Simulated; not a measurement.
# LiMgF₃: elastic-constant calculation (part 1 of 2)

LiMgF₃ (5 atoms in the cell), computed with DFT PBEsol, scalar-relativistic, plane waves, PAW, no spin polarisation.

It belongs to a series of runs on one base structure; here: elastic constants, atoms relaxed. Figures and captions count atoms from 1; the log counts them from 0 in places.

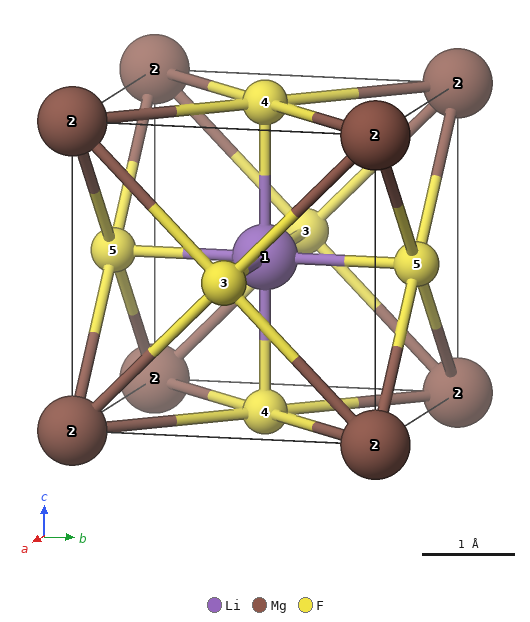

Fig. 1: The structure as given in the input (ball-and-stick view of the cell of the calculation, seen slightly off an axis; atoms are numbered from 1 in the order of the input).

### Results in brief

| quantity | value |
| --- | --- |
| outcome | converged |
| space group (tolerance 0.01 Å) | Pm-3m (221) |
| electrons treated | 34 |
| free energy | −4521.6736 eV |
| Fermi energy | 5.107 eV |
| gap on the k-point mesh | 4.39 eV |
| pressure | 15.00 GPa |
| bulk modulus (Hill) | 153.1 GPa |
| shear modulus (Hill) | 73.2 GPa |
| largest force (length of the vector) | under 0.001 eV/Å |
| elastic stability | stable |
| hardware | 1 thread of Arm Neoverse V1, 24 GiB of memory available, shared host |
| wall time | 20 s |
| peak memory | 0.36 GiB |

### Remarks

The cell is under a pressure of 15.0 GPa at this level, so it is not at its equilibrium volume.

### Input
```yaml
crystal:
  lattice:
    - [3.4361917199, 0.0, 0.0]
    - [0.0, 3.4361917199, 0.0]
    - [0.0, 0.0, 3.4361917199]
  atoms:
    - { symbol: Li, position: [0.5, 0.5, 0.5] }
    - { symbol: Mg, position: [0.0, 0.0, 0.0] }
    - { symbol: F, position: [0.0, 0.5, 0.5] }
    - { symbol: F, position: [0.5, 0.5, 0.0] }
    - { symbol: F, position: [0.5, 0.0, 0.5] }
basis:
  ecutwfc: 420
kpoints:
  mp_grid: { grid: [8, 8, 8] }
hamiltonian:
  xc: pbesol
scf:
  occupations: { method: fixed }
output:
  forces: true
  stress: true
  eigenvalues: true
elastic:
  mode: relaxed_ion
  stencil: two_point
```

Command:
```bash
dft run input.yaml --threads 1 --pin off --max-ram 3072MiB --backend cpu --events-out ev --progress --plain --runs-dir out
```

### What the program printed
```
Engine: dft, aarch64-unknown-linux-gnu
Pseudopotentials: kind: paw
Pseudopotential: Li, paw, valence charge 3, recommended cutoff 420 eV (normal), Li.paw
Pseudopotential: Mg, paw, valence charge 10, recommended cutoff 420 eV (normal), Mg.paw
Pseudopotential: F, paw, valence charge 7, recommended cutoff 420 eV (normal), F.paw
Functional definition: PBEsol
  exchange = pbesol_x
  correlation = pbesol_c
Crystal: 5 atoms, lattice volume = 40.573 Å³
Basis set: ecut = 420 eV, 751 PW (Γ), exchange–correlation on 48×48×48 points (8 copies of the dense FFT grid, shifted against one another)
Bands: 22, of which v1, the nominal top of the filled ones, is band 17 counted from 1 (16 counted from 0)
Symmetry: 48 space group operations
Space group: Pm-3m (ITA 221), of the structure as read, at distance tolerance 3.4e-5 Å
k-points: 35 of 512
Non-local potential: Li, projectors of the file, l = 0: 3, l = 1: 2, l = 2: 1
Non-local potential: Mg, projectors of the file, l = 0: 3, l = 1: 2, l = 2: 1
Non-local potential: F, projectors of the file, l = 0: 2, l = 1: 2, l = 2: 1
PAW form: soft (Blöchl's): semilocal exchange-correlation on the pseudo side does not see the compensation charge
PAW frozen core: Mg, regenerated for the run's functional, and the local potential with it (the file was generated under x = pbe(κ = 0.804, μ = 0.2195149727645171), c = pbe(β = 0.06672455060314922))
PAW frozen core: F, regenerated for the run's functional, and the local potential with it (the file was generated under x = pbe(κ = 0.804, μ = 0.2195149727645171), c = pbe(β = 0.06672455060314922))
PAW one-centre angular grid: Li, 110 points (default); XC on 64 Gauss nodes
PAW one-centre angular grid: Mg, 110 points (default); XC on 64 Gauss nodes
PAW one-centre angular grid: F, 110 points (default); XC on 64 Gauss nodes
Initial density: superposition of atomic densities (neutral atoms: chi_scale 0, normalization atom), corrected by the library's trained network
Initial wavefunctions: pseudopotential atomic-orbital guess
Functional: x = pbesol(κ = 0.804, μ = 0.12345679012345678), c = pbesol(β = 0.046)
SCF iter   1: F=—  HF=-4521.699821 eV  |F-HF|=—  |Δ(HF+E_count)|=         —  Δρ=1.84e-2  dr2=8.32e-2  ethr=1.77e-3  ⟨swp⟩=4.5  Hψ=3171  notcnv=0  defer=91
preconditioner: auto → Resta (q_TF=auto, 2.649 Å⁻¹)  ε∞=3.3  [insulator: Δε(μ)=4.160 eV  Ē_g=18.853 eV  n_scr=18 (ndim 8)  ℏωp=28.6 eV  f_vac=0.000  ε∞_Penn≈3.3]
SCF iter   2: F=—  HF=-4521.673296 eV  |F-HF|=—  |Δ(HF+E_count)|=   2.65e-2  Δρ=3.12e-3  dr2=1.41e-3  ethr=2.45e-4  ⟨swp⟩=2.3  Hψ=1474  notcnv=0  defer=95
SCF iter   3: F=—  HF=-4521.673371 eV  |F-HF|=—  |Δ(HF+E_count)|=   7.47e-5  Δρ=1.60e-3  dr2=5.12e-4  ethr=4.14e-6  ⟨swp⟩=2.0  Hψ=1268  notcnv=0  defer=97
SCF iter   4: F=—  HF=-4521.673452 eV  |F-HF|=—  |Δ(HF+E_count)|=   8.16e-5  Δρ=1.84e-4  dr2=1.57e-5  ethr=1.51e-6  ⟨swp⟩=2.0  Hψ=1268  notcnv=0  defer=97
SCF iter   5: F=—  HF=-4521.673582 eV  |F-HF|=—  |Δ(HF+E_count)|=   1.30e-4  Δρ=4.27e-5  dr2=8.19e-7  ethr=4.63e-8  ⟨swp⟩=2.0  Hψ=1164  notcnv=0  defer=35
SCF iter   6: F=—  HF=-4521.673580 eV  |F-HF|=—  |Δ(HF+E_count)|=   1.81e-6  Δρ=1.20e-5  dr2=4.01e-8  ethr=2.41e-9  ⟨swp⟩=2.1  Hψ=1133  notcnv=0  defer=35
SCF iter   7: F=—  HF=-4521.673580 eV  |F-HF|=—  |Δ(HF+E_count)|=   3.39e-9  Δρ=2.55e-6  dr2=9.25e-10  ethr=1.18e-10  ⟨swp⟩=2.2  Hψ=1267  notcnv=0  defer=35
SCF iter   8: F=—  HF=-4521.673580 eV  |F-HF|=—  |Δ(HF+E_count)|=   1.50e-9  Δρ=2.96e-7  dr2=2.73e-11  ethr=2.72e-12  ⟨swp⟩=2.0  Hψ=1186  notcnv=0  defer=35
SCF iter   9: F=—  HF=-4521.673580 eV  |F-HF|=—  |Δ(HF+E_count)|=  3.64e-12  Δρ=4.61e-8  dr2=5.84e-13  ethr=8.02e-14 (applied; sched 1.00e-12)  ⟨swp⟩=2.0  Hψ=1141  notcnv=0  defer=35
SCF iter  10: F=-4521.673580 eV  HF=-4521.673580 eV  |F-HF|=0.00e0  |Δ(HF+E_count)|=  9.09e-13  Δρ=6.81e-9  dr2=1.22e-14  ethr=1.00e-12  ⟨swp⟩=8.5  Hψ=3460  notcnv=0
SCF 1 converged in 10 iterations: F = -4521.673580 eV  dr2 = 1.22e-14
  greatest PAW one-centre occupation: 1.001 electrons in one spin orbital (limit 2), on the Li atom at site 0 (counted from 0), in its partial waves of l = 0
Crystal: 5 atoms, lattice volume = 40.491 Å³
Symmetry: 16 space group operations
k-points: 75 of 512
Initial density: handed on by an earlier stage of this run
Initial wavefunctions: those handed on with the density
iter 1 solved again at ethr=1.46e-7 eV; its pass at ethr=3.10e-3 eV (dr2=4.97e-5 eV) is discarded
SCF iter   1: F=—  HF=-4521.665582 eV  |F-HF|=—  |Δ(HF+E_count)|=         —  Δρ=3.84e-4  dr2=4.65e-5  ethr=1.46e-7  ⟨swp⟩=2.0  Hψ=7672  notcnv=0  defer=146
preconditioner: auto → Resta (q_TF=auto, 2.650 Å⁻¹)  ε∞=3.3  [insulator: Δε(μ)=4.391 eV  Ē_g=19.051 eV  n_scr=18 (ndim 8)  ℏωp=28.6 eV  f_vac=0.000  ε∞_Penn≈3.3]
SCF iter   2: F=—  HF=-4521.665689 eV  |F-HF|=—  |Δ(HF+E_count)|=   1.07e-4  Δρ=1.71e-4  dr2=6.00e-6  ethr=1.37e-7  ⟨swp⟩=2.0  Hψ=2513  notcnv=0  defer=79
SCF iter   3: F=—  HF=-4521.665685 eV  |F-HF|=—  |Δ(HF+E_count)|=   4.34e-6  Δρ=7.96e-5  dr2=2.05e-6  ethr=1.76e-8  ⟨swp⟩=1.0  Hψ=1575  notcnv=0  defer=75
SCF iter   4: F=—  HF=-4521.665684 eV  |F-HF|=—  |Δ(HF+E_count)|=   4.57e-7  Δρ=1.36e-5  dr2=5.05e-8  ethr=6.03e-9  ⟨swp⟩=2.4  Hψ=2678  notcnv=0  defer=75
SCF iter   5: F=—  HF=-4521.665684 eV  |F-HF|=—  |Δ(HF+E_count)|=  1.29e-10  Δρ=6.29e-6  dr2=7.99e-9  ethr=1.48e-10  ⟨swp⟩=2.1  Hψ=2461  notcnv=0  defer=75
SCF iter   6: F=—  HF=-4521.665684 eV  |F-HF|=—  |Δ(HF+E_count)|=  3.05e-10  Δρ=1.52e-6  dr2=7.44e-10  ethr=2.35e-11  ⟨swp⟩=2.0  Hψ=2400  notcnv=0  defer=75
SCF iter   7: F=—  HF=-4521.665684 eV  |F-HF|=—  |Δ(HF+E_count)|=  3.64e-12  Δρ=2.77e-7  dr2=3.48e-11  ethr=2.19e-12  ⟨swp⟩=2.2  Hψ=2410  notcnv=0  defer=75
SCF iter   8: F=—  HF=-4521.665684 eV  |F-HF|=—  |Δ(HF+E_count)|=  1.00e-11  Δρ=4.08e-8  dr2=6.56e-13  ethr=1.02e-13 (applied; sched 1.00e-12)  ⟨swp⟩=2.5  Hψ=2698  notcnv=0  defer=75
SCF iter   9: F=-4521.665684 eV  HF=-4521.665684 eV  |F-HF|=9.09e-13  |Δ(HF+E_count)|=  9.09e-13  Δρ=1.34e-8  dr2=2.74e-14  ethr=1.00e-12  ⟨swp⟩=4.0  Hψ=5736  notcnv=0
SCF 2 converged in 9 iterations: F = -4521.665684 eV  dr2 = 2.74e-14
Crystal: 5 atoms, lattice volume = 40.654 Å³
Basis set: ecut = 420 eV, 775 PW (Γ), exchange–correlation on 48×48×48 points (8 copies of the dense FFT grid, shifted against one another)
iter 1 solved again at ethr=3.21e-10 eV; its pass at ethr=3.10e-3 eV (dr2=1.09e-7 eV) is discarded
SCF iter   1: F=—  HF=-4521.680669 eV  |F-HF|=—  |Δ(HF+E_count)|=         —  Δρ=4.38e-5  dr2=9.81e-8  ethr=3.21e-10  ⟨swp⟩=2.4  Hψ=7359  notcnv=0  defer=84
preconditioner: auto → Resta (q_TF=auto, 2.648 Å⁻¹)  ε∞=3.3  [insulator: Δε(μ)=4.361 eV  Ē_g=19.010 eV  n_scr=18 (ndim 8)  ℏωp=28.5 eV  f_vac=0.000  ε∞_Penn≈3.3]
SCF iter   2: F=—  HF=-4521.680801 eV  |F-HF|=—  |Δ(HF+E_count)|=   1.32e-4  Δρ=2.21e-5  dr2=3.53e-8  ethr=2.88e-10  ⟨swp⟩=2.0  Hψ=2851  notcnv=0  defer=84
SCF iter   3: F=—  HF=-4521.680801 eV  |F-HF|=—  |Δ(HF+E_count)|=   2.34e-7  Δρ=1.42e-5  dr2=9.12e-9  ethr=1.04e-10  ⟨swp⟩=2.4  Hψ=2308  notcnv=0  defer=84
SCF iter   4: F=—  HF=-4521.680801 eV  |F-HF|=—  |Δ(HF+E_count)|=   2.02e-7  Δρ=1.19e-6  dr2=1.61e-10  ethr=2.68e-11  ⟨swp⟩=2.0  Hψ=2289  notcnv=0  defer=84
SCF iter   5: F=—  HF=-4521.680801 eV  |F-HF|=—  |Δ(HF+E_count)|=  5.62e-10  Δρ=4.04e-7  dr2=2.31e-11  ethr=4.72e-13 (applied; sched 1.00e-12)  ⟨swp⟩=2.0  Hψ=2779  notcnv=0  defer=84
SCF iter   6: F=—  HF=-4521.680801 eV  |F-HF|=—  |Δ(HF+E_count)|=  6.37e-12  Δρ=6.86e-8  dr2=1.19e-12  ethr=6.81e-14 (applied; sched 1.00e-12)  ⟨swp⟩=2.1  Hψ=2523  notcnv=0  defer=84
SCF iter   7: F=—  HF=-4521.680801 eV  |F-HF|=—  |Δ(HF+E_count)|=  9.09e-13  Δρ=2.29e-8  dr2=2.01e-13  ethr=3.51e-15 (applied; sched 1.00e-12)  ⟨swp⟩=2.1  Hψ=2651  notcnv=0  defer=84
SCF iter   8: F=-4521.680801 eV  HF=-4521.680801 eV  |F-HF|=9.09e-13  |Δ(HF+E_count)|=  9.09e-13  Δρ=1.68e-8  dr2=5.47e-14  ethr=1.00e-12  ⟨swp⟩=4.0  Hψ=5307  notcnv=0
SCF 3 converged in 8 iterations: F = -4521.680801 eV  dr2 = 5.47e-14
Crystal: 5 atoms, lattice volume = 40.572 Å³
Basis set: ecut = 420 eV, 763 PW (Γ), exchange–correlation on 48×48×48 points (8 copies of the dense FFT grid, shifted against one another)
Symmetry: 8 space group operations
k-points: 105 of 512
iter 1 solved again at ethr=8.32e-9 eV; its pass at ethr=3.10e-3 eV (dr2=2.83e-6 eV) is discarded
SCF iter   1: F=—  HF=-4521.673263 eV  |F-HF|=—  |Δ(HF+E_count)|=         —  Δρ=1.63e-4  dr2=2.45e-6  ethr=8.32e-9  ⟨swp⟩=3.0  Hψ=11746  notcnv=0  defer=164
preconditioner: auto → Resta (q_TF=auto, 2.649 Å⁻¹)  ε∞=3.3  [insulator: Δε(μ)=4.384 eV  Ē_g=19.031 eV  n_scr=18 (ndim 8)  ℏωp=28.6 eV  f_vac=0.000  ε∞_Penn≈3.3]
SCF iter   2: F=—  HF=-4521.673388 eV  |F-HF|=—  |Δ(HF+E_count)|=   1.25e-4  Δρ=8.71e-5  dr2=8.40e-7  ethr=7.21e-9  ⟨swp⟩=2.0  Hψ=3541  notcnv=0  defer=174
SCF iter   3: F=—  HF=-4521.673388 eV  |F-HF|=—  |Δ(HF+E_count)|=   3.31e-7  Δρ=2.49e-5  dr2=1.33e-7  ethr=2.47e-9  ⟨swp⟩=2.8  Hψ=3658  notcnv=0  defer=175
SCF iter   4: F=—  HF=-4521.673388 eV  |F-HF|=—  |Δ(HF+E_count)|=   3.50e-8  Δρ=6.17e-6  dr2=6.13e-9  ethr=3.90e-10  ⟨swp⟩=2.0  Hψ=3226  notcnv=0  defer=174
SCF iter   5: F=—  HF=-4521.673388 eV  |F-HF|=—  |Δ(HF+E_count)|=   2.53e-9  Δρ=2.63e-6  dr2=1.26e-9  ethr=1.80e-11  ⟨swp⟩=2.0  Hψ=2344  notcnv=0  defer=174
SCF iter   6: F=—  HF=-4521.673388 eV  |F-HF|=—  |Δ(HF+E_count)|=  8.54e-10  Δρ=3.48e-7  dr2=2.58e-11  ethr=3.71e-12  ⟨swp⟩=2.1  Hψ=3473  notcnv=0  defer=174
SCF iter   7: F=—  HF=-4521.673388 eV  |F-HF|=—  |Δ(HF+E_count)|=  1.64e-11  Δρ=1.25e-7  dr2=3.31e-12  ethr=7.58e-14 (applied; sched 1.00e-12)  ⟨swp⟩=2.0  Hψ=3987  notcnv=0  defer=174
SCF iter   8: F=—  HF=-4521.673388 eV  |F-HF|=—  |Δ(HF+E_count)|=  1.82e-12  Δρ=4.64e-8  dr2=5.08e-13  ethr=9.75e-15 (applied; sched 1.00e-12)  ⟨swp⟩=2.0  Hψ=3965  notcnv=0  defer=174
SCF iter   9: F=-4521.673388 eV  HF=-4521.673388 eV  |F-HF|=0.00e0  |Δ(HF+E_count)|=    0.00e0  Δρ=1.90e-8  dr2=8.60e-14  ethr=1.00e-12  ⟨swp⟩=4.0  Hψ=7625  notcnv=0
SCF 4 converged in 9 iterations: F = -4521.673388 eV  dr2 = 8.60e-14
iter 1 solved again at ethr=2.66e-10 eV; its pass at ethr=3.10e-3 eV (dr2=9.06e-8 eV) is discarded
```
